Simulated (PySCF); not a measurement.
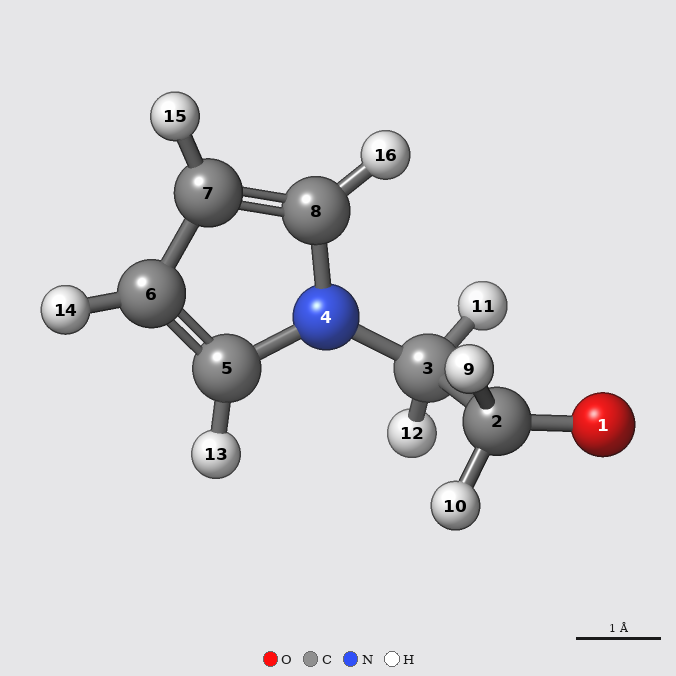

Orthographic view with a scale bar. State: charge −1, singlet. Geometry: an image of a reaction path computed with GFN2-xTB, not a minimum.

Reconstruct the coordinates (Å) as seen: x to the right, y up, z towards the viewer, origin at the mean of the atomic positions.

```xyz
16
C6H8NO
O    3.18  -1.17   0.24
C    1.91  -1.12   0.45
C    1.08  -0.48  -0.79
N   -0.15   0.13  -0.40
C   -1.35  -0.49  -0.24
C   -2.25   0.41   0.27
C   -1.57   1.62   0.44
C   -0.27   1.41   0.03
H    1.57  -0.50   1.34
H    1.41  -2.14   0.62
H    1.73   0.27  -1.23
H    0.88  -1.27  -1.53
H   -1.48  -1.52  -0.51
H   -3.29   0.22   0.50
H   -1.97   2.54   0.83
H    0.56   2.08   0.00
```

Time and hardware: the PBE0/pcSseg-1 NMR shielding run behind this (16 atoms in its input) took 21 s of wall time on one thread of Intel Xeon Platinum 8488C, with a peak memory of 0.81 GiB. The host was shared with other jobs, which can slow a run.
